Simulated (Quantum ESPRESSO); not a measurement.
# 2H-MoTe2, 1 layer, rectangular cell: a series in strain along the first axis, part 3 of 7

Wanted: a table for 2H-MoTe2, 1 layer, rectangular cell against strain along the first axis, and what can be fitted to it.

Quantum ESPRESSO 7.5; plane-wave DFT, PBE, GBRV ultrasoft pseudopotentials.

So far. Step 2 (Relaxing cell and ions of the reference):  The last row is no step: it is a fresh SCF in the final cell with a new plane-wave basis, -0 meV from the row before. Step 3 (Relaxing the ions, -4 %): The relaxation lowers the energy by 5 meV an atom.

### Step 4. Ground state, -4 %

The self-consistent run of this member.

The input, m0.scf.in:

```
&control
  prefix = 'm0.scf'
  outdir = './out'
  pseudo_dir = './pseudo'
  calculation = 'scf'
  tprnfor = .true.
/
&system
  ibrav = 0
  nat = 6
  ntyp = 2
  ecutwfc = 40
  ecutrho = 200
  occupations = 'smearing'
  smearing = 'fd'
  degauss = 0.002
  nbnd = 30
/
&electrons
  conv_thr = 1e-09
  mixing_beta = 0.4
  electron_maxstep = 120
  mixing_mode = 'plain'
/
ATOMIC_SPECIES
  Te  127.6000  te_pbe_v1.uspp.F.UPF
  Mo  95.9500  mo_pbe_v1.uspp.F.UPF
CELL_PARAMETERS angstrom
  3.42377844192000 0.00000000000000 0.00000000000000
  0.00000000000000 6.17743994600000 0.00000000000000
  0.00000000000000 0.00000000000000 18.77410263100000
ATOMIC_POSITIONS crystal
  Te  0.999999999900 0.332242637200 0.402030478500
  Te  0.500000000000 0.832242600600 0.402030483900
  Mo  0.000000000000 0.002181361500 0.500000000000
  Mo  0.500000000000 0.502181496100 0.500000000000
  Te  0.999999999900 0.332242637200 0.597969521500
  Te  0.500000000000 0.832242600600 0.597969516100
K_POINTS automatic
  8 6 1 0 0 0
```

Launch:

```bash
OMP_NUM_THREADS=1 mpirun -n 4 pw.x -nk 2 -in m0.scf.in > m0.scf.out
```

What it wrote:

```text
[banner, memory and clock lines left out]
Program PWSCF v.7.5 starts
[citation notice left out]

[...]
Message from routine setup:
[...]
bravais-lattice index     =            0
     lattice parameter (alat)  =       6.4700  a.u.
     unit-cell volume          =    2679.6000 (a.u.)^3
     number of atoms/cell      =            6
     number of atomic types    =            2
     number of electrons       =        52.00
     number of Kohn-Sham states=           30
     kinetic-energy cutoff     =      40.0000  Ry
     charge density cutoff     =     200.0000  Ry
     scf convergence threshold =      1.0E-09
     mixing beta               =       0.4000
     number of iterations used =            8  plain     mixing
     Exchange-correlation= SLA  PW   PBE  PBE
                           (   1   4   3   4   0   0   0)

[...]
PseudoPot. # 1 for Te read from file:
     ./pseudo/te_pbe_v1.uspp.F.UPF
     Pseudo is Ultrasoft + core correction, Zval =  6.0
     Generated by new atomic code, or converted to UPF format
     Using radial grid of  891 points,  5 beta functions with:
                l(1) =   0
                l(2) =   0
                l(3) =   1
                l(4) =   1
                l(5) =   2
     Q(r) pseudized with  6 coefficients,  rinner =    1.800   1.800   1.800
                                                       1.800   1.800

     PseudoPot. # 2 for Mo read from file:
     ./pseudo/mo_pbe_v1.uspp.F.UPF
     Pseudo is Ultrasoft + core correction, Zval = 14.0
     Generated by new atomic code, or converted to UPF format
     Using radial grid of  889 points,  6 beta functions with:
                l(1) =   0
                l(2) =   0
                l(3) =   1
                l(4) =   1
                l(5) =   2
                l(6) =   2
     Q(r) pseudized with  6 coefficients,  rinner =    1.000   1.000   1.000
                                                       1.000   1.000

     atomic species   valence    mass     pseudopotential
     Te                6.00   127.60000     Te( 1.00)
     Mo               14.00    95.95000     Mo( 1.00)

      4 Sym. Ops. (no inversion) found

[...]
number of k points=    20  Fermi-Dirac smearing, width (Ry)=  0.0020
[...]
Dense  grid:   127983 G-vectors     FFT dimensions: (  30,  54, 160)

     Smooth grid:    91475 G-vectors     FFT dimensions: (  27,  48, 144)

     Initial potential from superposition of free atoms

     starting charge      51.9970, renormalised to      52.0000

     negative rho (up, down):  4.504E-03 0.000E+00
     Starting wfcs are   42 randomized atomic wfcs

     per-process dynamical memory:    77.1 Mb

     Self-consistent Calculation

     iteration #  1     ecut=    40.00 Ry     beta= 0.40
     Davidson diagonalization with overlap
     ethr =  1.00E-02,  avg # of iterations =  2.0

     negative rho (up, down):  4.661E-03 0.000E+00

     total energy              =    -384.15009642 Ry
     estimated scf accuracy    <       1.30500655 Ry

     iteration #  2     ecut=    40.00 Ry     beta= 0.40
[...]
negative rho (up, down):  4.241E-03 0.000E+00

[...]
total energy              =    -384.24657884 Ry
     estimated scf accuracy    <       5.68151203 Ry

     iteration #  3     ecut=    40.00 Ry     beta= 0.40
[...]
negative rho (up, down):  4.252E-03 0.000E+00

[...]
total energy              =    -384.75946530 Ry
     estimated scf accuracy    <       0.09980471 Ry

     iteration #  4     ecut=    40.00 Ry     beta= 0.40
[...]
negative rho (up, down):  4.469E-03 0.000E+00

[...]
total energy              =    -384.77825239 Ry
     estimated scf accuracy    <       0.03648810 Ry

     iteration #  5     ecut=    40.00 Ry     beta= 0.40
[...]
negative rho (up, down):  4.605E-03 0.000E+00

[...]
total energy              =    -384.76663670 Ry
     estimated scf accuracy    <       0.21357422 Ry

     iteration #  6     ecut=    40.00 Ry     beta= 0.40
[...]
negative rho (up, down):  4.604E-03 0.000E+00

[...]
total energy              =    -384.77119705 Ry
     estimated scf accuracy    <       0.05790977 Ry

[...]
iteration # 17     ecut=    40.00 Ry     beta= 0.40
[...]
negative rho (up, down):  4.515E-03 0.000E+00

[...]
total energy              =    -384.76927743 Ry
     estimated scf accuracy    <       0.00000004 Ry

     iteration # 18     ecut=    40.00 Ry     beta= 0.40
[...]
negative rho (up, down):  4.515E-03 0.000E+00

[...]
total energy              =    -384.76927743 Ry
     estimated scf accuracy    <       0.00000001 Ry

     iteration # 19     ecut=    40.00 Ry     beta= 0.40
[...]
negative rho (up, down):  4.515E-03 0.000E+00

[...]
total energy              =    -384.76927743 Ry
     estimated scf accuracy    <          4.9E-09 Ry

     iteration # 20     ecut=    40.00 Ry     beta= 0.40
[...]
negative rho (up, down):  4.514E-03 0.000E+00

[...]
End of self-consistent calculation

          k = 0.0000 0.0000 0.0000 ( 11525 PWs)   bands (ev):

   -59.9235 -59.9144 -34.1010 -34.0917 -34.0748 -33.9659 -33.9303 -33.9036
   -11.9573 -11.0883  -9.9809  -9.7701  -4.7930  -4.3003  -3.9229  -2.6016
    -1.2061  -1.1477  -1.1358  -0.9090  -0.5465  -0.1185  -0.1075   0.1499
     0.1663   0.9356   2.3826   2.5154   3.8318   3.9851

          k = 0.0000 0.0924 0.0000 ( 11501 PWs)   bands (ev):

   -59.9229 -59.9150 -34.0992 -34.0834 -34.0766 -33.9745 -33.9285 -33.9054
   -11.8626 -11.0218 -10.1830  -9.8930  -4.4744  -4.1942  -3.6779  -2.6633
    -1.3563  -1.1185  -1.0879  -1.0790  -0.4664  -0.2269  -0.0876   0.0486
     0.1453   0.8045   2.3697   2.4932   3.3944   3.4537

[...]
the Fermi energy is     1.4052 ev

!    total energy              =    -384.76927743 Ry
     estimated scf accuracy    <          1.5E-11 Ry
     smearing contrib. (-TS)   =      -0.00000000 Ry
     internal energy E=F+TS    =    -384.76927743 Ry

     The total energy is F=E-TS. E is the sum of the following terms:
     one-electron contribution =   -1578.22449226 Ry
     hartree contribution      =     792.70722257 Ry
     xc contribution           =     -96.65383243 Ry
     ewald contribution        =     497.40182468 Ry

     convergence has been achieved in  20 iterations

     negative rho (up, down):  4.514E-03 0.000E+00

     Forces acting on atoms (cartesian axes, Ry/au):

     atom    1 type  1   force =     0.00000000    0.00008787    0.00005733
     atom    2 type  1   force =     0.00000000    0.00008808    0.00005716
     atom    3 type  2   force =     0.00000000   -0.00017586    0.00000000
     atom    4 type  2   force =     0.00000000   -0.00017606    0.00000000
     atom    5 type  1   force =     0.00000000    0.00008787   -0.00005733
     atom    6 type  1   force =     0.00000000    0.00008808   -0.00005716

     Total force =     0.000326     Total SCF correction =     0.000007

[...]
```

The job ended after 62 s (4 MPI ranks of Arm Neoverse V2, shared host; peak memory 0.77 GiB; 4.1 min of CPU time).

Numbers from this step:

- free energy: -5235.0527 eV
- Fermi energy: 1.405 eV
- valence top, on the run's zero: 0.9356 eV
- conduction bottom, on the run's zero: 1.895 eV
- gap by band count: 0.9593 eV

### Step 5. Potential by pp.x, -4 %

plot_num = 11 writes the bare and Hartree potential, from which vacuum levels or, in a crystal, the mean potential are read.

The input, m0.pot.in:

```
&inputpp
  prefix = 'm0.scf'
  outdir = './out'
  filplot = 'm0.pot.dat'
  plot_num = 11
/
```

Launch:

```bash
OMP_NUM_THREADS=1 mpirun -n 4 pp.x -in m0.pot.in > m0.pot.out
```

What it wrote:

```text
[banner, memory and clock lines left out]
Program POST-PROC v.7.5 starts

          URL

     ./out/m0.scf.save/

     IMPORTANT: XC functional enforced from input :
     Exchange-correlation= PBE
                           (   1   4   3   4   0   0   0)
     Any further DFT definition will be discarded
     Please, verify this is what you really want

     negative rho (up, down):  4.514E-03 0.000E+00

     Calling punch_plot, plot_num =  11
     Writing data to file  m0.pot.dat
     Message from routine chdens:
     namelist plot not found or invalid, exiting
```

The job ended after 0.97 s (4 MPI ranks; peak memory 0.13 GiB).

Read from the output:

```
slope of the potential above                                          : 2.22e-4 eV/Å
upper vacuum line continued to the top atoms, over the valence top    : 4.626 eV
slope of the potential below                                          : -1.50e-4 eV/Å
lower vacuum line continued to the bottom atoms, over the valence top : 4.627 eV
vacuum level at the upper face over the valence top of the mesh       : 4.628 eV
vacuum level at the lower face over the valence top of the mesh       : 4.628 eV
```

Electrostatic potential energy of an electron; zero at the highest filled level of the SCF mesh. The potential energy, planar mean by z:

```
z (Å)  potential energy, planar mean (eV)
    0                                4.63
    1                                4.63
    2                                4.63
    3                                4.63
    4                                4.62
    5                                4.57
    6                                3.72
    7                                8.63
    8                                11.5
    9                               -14.2
   10                               -7.73
   11                                19.0
   12                                2.12
   13                                4.14
   14                                4.60
   15                                4.63
   16                                4.63
   17                                4.63
   18                                4.63
```

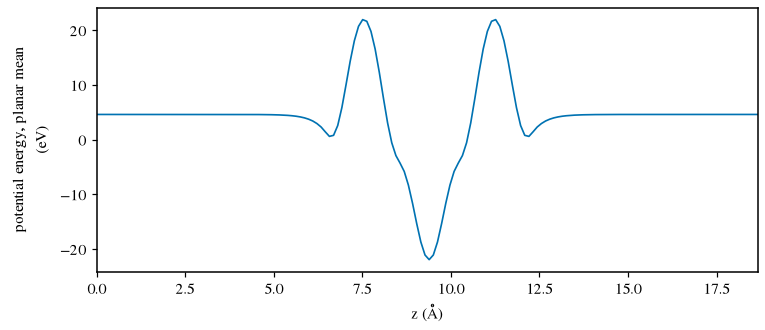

Potential energy, planar mean, plotted against z.

[end of part 3 of 7]

[Logs are printed without paths, hosts, clocks, repeated set-up lines and the standing remarks that a program may print on its own settings, such as how far it seeks lower states.]

[Hosts, paths, dates, database ids (printed as entryN), source tags and the programs' standing remarks are cut or masked in the printed files.]

[Maps of the electrostatic potential energy from the unnamed code leave out the sawtooth potential of an applied field or a dipole correction, so their vacuum need not be flat; planar profiles and work functions include it.]
